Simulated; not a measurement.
## CHBrSi: nudged elastic band

- system: CHBrSi
- method: UKS B3LYP/def2-SVP

One setting was made poor on purpose. It belongs to a series of runs on one base structure; here: band between the two ends. Figures and captions count atoms from 1; the log counts them from 0 in places.

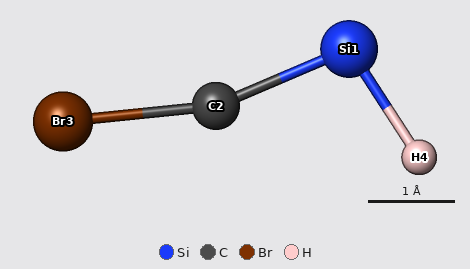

*The structure as given in the input (ball-and-stick view, seen on its broad side; atoms are numbered from 1 in the order of the input).*

Input:
```yaml
crystal:
  periodic: [false, false, false]
  atoms:
    - { symbol: Si, position_ang: [-0.549529, 1.084218, -0.218086] }
    - { symbol: C, position_ang: [0.383102, -0.231564, 0.296367] }
    - { symbol: Br, position_ang: [1.588013, -1.245043, 1.159304] }
    - { symbol: H, position_ang: [-1.421585, 0.392389, -1.237575] }
magnetization:
  spin_polarized: true
basis:
  gaussian: { orbitals: def2-SVP }
hamiltonian:
  xc: b3lyp
neb:
  order_check: false
  images: 5
  f_tol: 0.03
  max_iterations: 60
  max_displacement: 0.5
  optimiser: fire
  final_atoms:
    - { symbol: Si, position_ang: [0.01933188, 1.56752088, 0.4553242] }
    - { symbol: C, position_ang: [-0.27350725, 0.0232934, -0.25244667] }
    - { symbol: Br, position_ang: [1.08883161, -0.99942271, 0.75375316] }
    - { symbol: H, position_ang: [-0.83465525, -0.59139157, -0.95662069] }
  initial_path:
    images:
      - { positions_ang: [[-0.549529, 1.084218, -0.218086], [0.383102, -0.231564, 0.296367], [1.588013, -1.245043, 1.159304], [-1.421585, 0.392389, -1.237575]] }
      - { positions_ang: [[-0.52383281, 1.13096009, -0.18061155], [0.25499062, -0.29843251, 0.15715929], [1.53888553, -1.15929376, 1.13620307], [-1.27004234, 0.32676618, -1.11274081]] }
      - { positions_ang: [[-0.49813663, 1.17770217, -0.1431371], [0.12687925, -0.36530102, 0.01795158], [1.48975806, -1.07354451, 1.11310213], [-1.11849968, 0.26114336, -0.98790662]] }
      - { positions_ang: [[-0.47244044, 1.22444426, -0.10566264], [-0.00123213, -0.43216953, -0.12125613], [1.44063059, -0.98779527, 1.0900012], [-0.96695702, 0.19552054, -0.86307243]] }
      - { positions_ang: [[-0.30851633, 1.33880313, 0.08133297], [-0.0919905, -0.28034855, -0.16498631], [1.32336426, -0.99167108, 0.97791852], [-0.92285643, -0.0667835, -0.89425518]] }
      - { positions_ang: [[-0.14459222, 1.45316201, 0.26832858], [-0.18274888, -0.12852758, -0.20871649], [1.20609794, -0.9955469, 0.86583584], [-0.87875584, -0.32908753, -0.92543794]] }
      - { positions_ang: [[0.01933188, 1.56752088, 0.4553242], [-0.27350725, 0.0232934, -0.25244667], [1.08883161, -0.99942271, 0.75375316], [-0.83465525, -0.59139157, -0.95662069]] }
```

Run on 2 threads of Arm Neoverse V1, 24 GiB of memory available, shared host.

Launch command:
```bash
dft run input.yaml --threads 2 --pin off --max-ram 3072MiB --backend cpu --events-out ev --progress --plain --runs-dir out
```

Output:
```
Engine: dft, aarch64-unknown-linux-gnu
Functional definition: B3LYP
  parameter a0 = 0.2
  parameter ax = 0.72
  parameter ac = 0.81
  exchange = (1 - a0 - ax)*slater_x + ax*b88_x + a0*exact_x
  correlation = (1 - ac)*vwn_rpa_c + ac*lyp_c
717 factors; integrals over basis functions are off by at most 3.1e-4 eV
mean field evaluation 1: about -78957.2487 eV, gradient 3.2e1 eV
mean field evaluation 2: about -78930.1814 eV, gradient 6.4e1 eV
mean field evaluation 4: about -78962.2570 eV, gradient 8.0e0 eV
mean field evaluation 8: about -78962.7098 eV, gradient 1.7e-1 eV
mean field evaluation 16: about -78962.7100 eV, gradient 1.6e-5 eV
mean field -78962.70998550 eV, -2901.8260691201 hartree, gradient 1.6e-5 eV, S^2 0.000000; 2 other end points of the search recorded, 0 dependent functions left out
the calculation of the forces begins
reference -78962.71020078 eV, -2901.8260770312 hartree; 28, 28 occupied and 41, 41 virtual orbitals, 717 factors
717 factors; integrals over basis functions are off by at most 1.0e-3 eV
mean field evaluation 32: about -78964.1092 eV, gradient 1.9e-1 eV
mean field -78964.10949360 eV, -2901.8775000939 hartree, gradient 3.1e-5 eV, S^2 0.000000; 1 other end points of the search recorded, 0 dependent functions left out
[... from here on the field's lines of each further geometry are left out, up to the last ...]
NEB iter   1: max|band force component| = 4.320e0 eV/Å  barrier→ = 2.6319 eV  barrier← = 4.0314 eV  Δτ_max = 0.0892 Å  (621 SCF iters)
NEB iter   2: max|band force component| = 3.936e0 eV/Å  barrier→ = 1.8268 eV  barrier← = 3.2263 eV  Δτ_max = 0.1340 Å  (237 SCF iters)
NEB iter   3: max|band force component| = 3.337e0 eV/Å  barrier→ = 0.9930 eV  barrier← = 2.3925 eV  Δτ_max = 0.0511 Å  (245 SCF iters)
NEB iter   4: max|band force component| = 1.475e0 eV/Å  barrier→ = 0.8113 eV  barrier← = 2.2108 eV  Δτ_max = 0.0791 Å  (257 SCF iters)
NEB iter   5: max|band force component| = 2.398e0 eV/Å  barrier→ = 0.5642 eV  barrier← = 1.9637 eV  Δτ_max = 0.0427 Å  (189 SCF iters)
NEB iter   6: max|band force component| = 1.930e0 eV/Å  barrier→ = 0.4291 eV  barrier← = 1.8286 eV  Δτ_max = 0.0472 Å  (179 SCF iters)
NEB iter   7: max|band force component| = 2.974e0 eV/Å  barrier→ = 0.3465 eV  barrier← = 1.7460 eV  Δτ_max = 0.0439 Å  (193 SCF iters)
NEB iter   8: max|band force component| = 8.969e-1 eV/Å  barrier→ = 0.2347 eV  barrier← = 1.6342 eV  Δτ_max = 0.0520 Å  (186 SCF iters)
NEB iter   9: max|band force component| = 1.882e0 eV/Å  barrier→ = 0.2105 eV  barrier← = 1.6100 eV  Δτ_max = 0.0397 Å  (176 SCF iters)
NEB iter  10: max|band force component| = 1.375e0 eV/Å  barrier→ = 0.1239 eV  barrier← = 1.5234 eV  Δτ_max = 0.0206 Å  (183 SCF iters)
NEB iter  11: max|band force component| = 6.665e-1 eV/Å  barrier→ = 0.0934 eV  barrier← = 1.4929 eV  Δτ_max = 0.0313 Å  (178 SCF iters)
NEB iter  12: max|band force component| = 7.955e-1 eV/Å  barrier→ = 0.0600 eV  barrier← = 1.4595 eV  Δτ_max = 0.0396 Å  (176 SCF iters)
NEB iter  13: max|band force component| = 4.896e-1 eV/Å  barrier→ = 0.0181 eV  barrier← = 1.4177 eV  CI = image 1  Δτ_max = 0.0482 Å  (178 SCF iters)
NEB iter  14: max|band force component| = 7.650e-1 eV/Å  barrier→ = 0.0091 eV  barrier← = 1.4086 eV  CI = image 1  Δτ_max = 0.0561 Å  (168 SCF iters)
NEB iter  15: max|band force component| = 2.249e-1 eV/Å  barrier→ = 0.0074 eV  barrier← = 1.4069 eV  CI = image 1  Δτ_max = 0.0047 Å  (165 SCF iters)
NEB iter  16: max|band force component| = 1.922e-1 eV/Å  barrier→ = 0.0071 eV  barrier← = 1.4066 eV  CI = image 1  Δτ_max = 0.0090 Å  (168 SCF iters)
NEB iter  17: max|band force component| = 1.924e-1 eV/Å  barrier→ = 0.0069 eV  barrier← = 1.4064 eV  CI = image 1  Δτ_max = 0.0124 Å  (160 SCF iters)
NEB iter  18: max|band force component| = 2.002e-1 eV/Å  barrier→ = 0.0067 eV  barrier← = 1.4062 eV  CI = image 1  Δτ_max = 0.0152 Å  (170 SCF iters)
NEB iter  19: max|band force component| = 2.123e-1 eV/Å  barrier→ = 0.0067 eV  barrier← = 1.4062 eV  CI = image 1  Δτ_max = 0.0043 Å  (172 SCF iters)
NEB iter  20: max|band force component| = 1.814e-1 eV/Å  barrier→ = 0.0065 eV  barrier← = 1.4061 eV  CI = image 1  Δτ_max = 0.0062 Å  (157 SCF iters)
NEB iter  21: max|band force component| = 1.686e-1 eV/Å  barrier→ = 0.0066 eV  barrier← = 1.4061 eV  CI = image 1  Δτ_max = 0.0029 Å  (154 SCF iters)
NEB iter  22: max|band force component| = 1.586e-1 eV/Å  barrier→ = 0.0065 eV  barrier← = 1.4060 eV  CI = image 1  Δτ_max = 0.0056 Å  (159 SCF iters)
NEB iter  23: max|band force component| = 1.633e-1 eV/Å  barrier→ = 0.0066 eV  barrier← = 1.4061 eV  CI = image 1  Δτ_max = 0.0033 Å  (157 SCF iters)
NEB iter  24: max|band force component| = 1.467e-1 eV/Å  barrier→ = 0.0065 eV  barrier← = 1.4060 eV  CI = image 1  Δτ_max = 0.0049 Å  (156 SCF iters)
NEB iter  25: max|band force component| = 1.622e-1 eV/Å  barrier→ = 0.0066 eV  barrier← = 1.4061 eV  CI = image 1  Δτ_max = 0.0024 Å  (166 SCF iters)
NEB iter  26: max|band force component| = 1.323e-1 eV/Å  barrier→ = 0.0065 eV  barrier← = 1.4060 eV  CI = image 1  Δτ_max = 0.0045 Å  (168 SCF iters)
NEB iter  27: max|band force component| = 1.466e-1 eV/Å  barrier→ = 0.0066 eV  barrier← = 1.4061 eV  CI = image 1  Δτ_max = 0.0031 Å  (164 SCF iters)
NEB iter  28: max|band force component| = 1.195e-1 eV/Å  barrier→ = 0.0065 eV  barrier← = 1.4061 eV  CI = image 1  Δτ_max = 0.0041 Å  (166 SCF iters)
NEB iter  29: max|band force component| = 1.564e-1 eV/Å  barrier→ = 0.0066 eV  barrier← = 1.4061 eV  CI = image 1  Δτ_max = 0.0024 Å  (169 SCF iters)
NEB iter  30: max|band force component| = 1.072e-1 eV/Å  barrier→ = 0.0066 eV  barrier← = 1.4061 eV  CI = image 1  Δτ_max = 0.0018 Å  (157 SCF iters)
NEB iter  31: max|band force component| = 1.032e-1 eV/Å  barrier→ = 0.0066 eV  barrier← = 1.4061 eV  CI = image 1  Δτ_max = 0.0036 Å  (142 SCF iters)
NEB iter  32: max|band force component| = 9.538e-2 eV/Å  barrier→ = 0.0066 eV  barrier← = 1.4061 eV  CI = image 1  Δτ_max = 0.0053 Å  (162 SCF iters)
NEB iter  33: max|band force component| = 8.425e-2 eV/Å  barrier→ = 0.0066 eV  barrier← = 1.4061 eV  CI = image 1  Δτ_max = 0.0068 Å  (153 SCF iters)
NEB iter  34: max|band force component| = 6.984e-2 eV/Å  barrier→ = 0.0066 eV  barrier← = 1.4061 eV  CI = image 1  Δτ_max = 0.0081 Å  (165 SCF iters)
NEB iter  35: max|band force component| = 5.473e-2 eV/Å  barrier→ = 0.0066 eV  barrier← = 1.4061 eV  CI = image 1  Δτ_max = 0.0092 Å  (152 SCF iters)
NEB iter  36: max|band force component| = 5.139e-2 eV/Å  barrier→ = 0.0066 eV  barrier← = 1.4061 eV  CI = image 1  Δτ_max = 0.0111 Å  (154 SCF iters)
NEB iter  37: max|band force component| = 3.743e-2 eV/Å  barrier→ = 0.0066 eV  barrier← = 1.4061 eV  CI = image 1  Δτ_max = 0.0129 Å  (167 SCF iters)
the calculation of the forces begins
reference -78964.06405367 eV, -2901.8758302073 hartree; 28, 28 occupied and 41, 41 virtual orbitals, 718 factors
717 factors; integrals over basis functions are off by at most 3.2e-4 eV
mean field -78962.70333327 eV, -2901.8258246549 hartree, gradient 2.1e-5 eV, S^2 0.000000; 3 other end points of the search recorded, 0 dependent functions left out
the calculation of the forces begins
reference -78962.70354715 eV, -2901.8258325149 hartree; 28, 28 occupied and 41, 41 virtual orbitals, 717 factors
NEB iter  38: max|band force component| = 2.527e-2 eV/Å  barrier→ = 0.0067 eV  barrier← = 1.4062 eV  CI = image 1  Δτ_max = 0.0000 Å  (398 SCF iters)
```

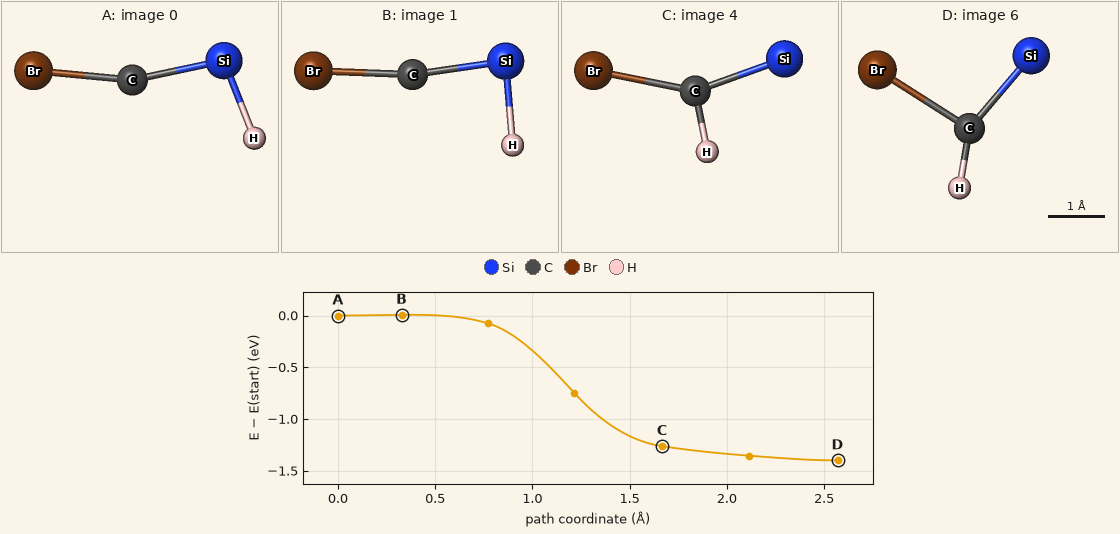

*Images of the last band (counted from 0; ball-and-stick, seen on its broad side) above the energy along the path; the line is a cubic interpolation that uses the forces.*

The highest image is number 1, 0.007 eV above the start and 1.406 eV above the end (the climbing image); the end lies 1.400 eV below the start. The path is 2.57 Å long. The band converged in 38 iterations.

```
Total energy: -78962.70354715 eV, -2901.8258325149 hartree
Atom 0 at    -0.579225     1.196845    -0.215164 Å, force     0.004449    -0.009443     0.001650 eV/Å
Atom 1 at     0.360582    -0.119903     0.308493 Å, force    -0.005316     0.004684    -0.003899 eV/Å
Atom 2 at     1.495733    -1.292086     1.057531 Å, force     0.005941    -0.001400     0.005323 eV/Å
Atom 3 at    -1.277089     0.215144    -1.150849 Å, force    -0.005074     0.006159    -0.003074 eV/Å
Dipole moment:     0.096882    -0.134862     0.054175 e Å
this run last wrote the band of iteration 38 to [file]
```

The last band as extended XYZ (Å, eV, eV/Å):
```
4
Properties=species:S:1:pos:R:3:forces:R:3 image=0 energy=-78962.70999
Si   -0.5495    1.0842   -0.2181   -0.0042  -0.0016  -0.0061
C     0.3831   -0.2316    0.2964   -0.0019   0.0014   0.0040
Br    1.5880   -1.2450    1.1593   -0.0029   0.0006  -0.0053
H    -1.4216    0.3924   -1.2376    0.0090  -0.0004   0.0074
4
Properties=species:S:1:pos:R:3:forces:R:3 image=1 energy=-78962.70333
Si   -0.5792    1.1968   -0.2152    0.0044  -0.0094   0.0016
C     0.3606   -0.1199    0.3085   -0.0053   0.0047  -0.0039
Br    1.4957   -1.2921    1.0575    0.0059  -0.0014   0.0053
H    -1.2771    0.2151   -1.1508   -0.0051   0.0062  -0.0031
4
Properties=species:S:1:pos:R:3:forces:R:3 image=2 energy=-78962.78413
Si   -0.6272    1.3227   -0.2247   -0.0490   0.1587  -0.0021
C     0.2905   -0.0165    0.2711   -0.1020   0.1350  -0.0589
Br    1.3731   -1.3124    0.9355   -0.1585  -0.0404  -0.1618
H    -1.0365    0.0062   -0.9819    0.3095  -0.2533   0.2228
4
Properties=species:S:1:pos:R:3:forces:R:3 image=3 energy=-78963.45732
Si   -0.6516    1.4438   -0.2133   -0.0797   0.6663   0.1114
C     0.1483    0.0081    0.1431   -0.7172   0.1024  -0.6522
Br    1.2846   -1.2838    0.8594   -0.5022   0.0600  -0.4600
H    -0.7814   -0.1680   -0.7891    1.2990  -0.8287   1.0008
4
Properties=species:S:1:pos:R:3:forces:R:3 image=4 energy=-78963.97172
Si   -0.5228    1.6484   -0.0350    0.0860   0.1030   0.1104
C     0.0180    0.0211    0.0229   -0.1071   0.0056  -0.1000
Br    1.1739   -1.2628    0.7605   -0.0405   0.0796  -0.0162
H    -0.6690   -0.4067   -0.7485    0.0616  -0.1883   0.0057
4
Properties=species:S:1:pos:R:3:forces:R:3 image=5 energy=-78964.06384
Si   -0.2428    1.6950    0.2428    0.0628  -0.0035   0.0586
C    -0.1279    0.0034   -0.1203   -0.0477  -0.0129  -0.0488
Br    1.1183   -1.1742    0.7328    0.0035   0.0652   0.0215
H    -0.7476   -0.5243   -0.8554   -0.0186  -0.0488  -0.0313
4
Properties=species:S:1:pos:R:3:forces:R:3 image=6 energy=-78964.10949
Si    0.0193    1.5675    0.4553   -0.0018  -0.0032  -0.0019
C    -0.2735    0.0233   -0.2524    0.0082   0.0057   0.0072
Br    1.0888   -0.9994    0.7538   -0.0001   0.0004   0.0004
H    -0.8347   -0.5914   -0.9566   -0.0063  -0.0029  -0.0057
```

Results in brief:

- outcome: converged
- highest image above the start: 0.007 eV
- highest image above the end: 1.406 eV
- wall time: 5.9 min (CPU time 11 min)
- peak memory: 0.2 GiB

Notes:

A deliberately poor setting: step length. Whether the highest image is a saddle point, and of what order, was not checked.
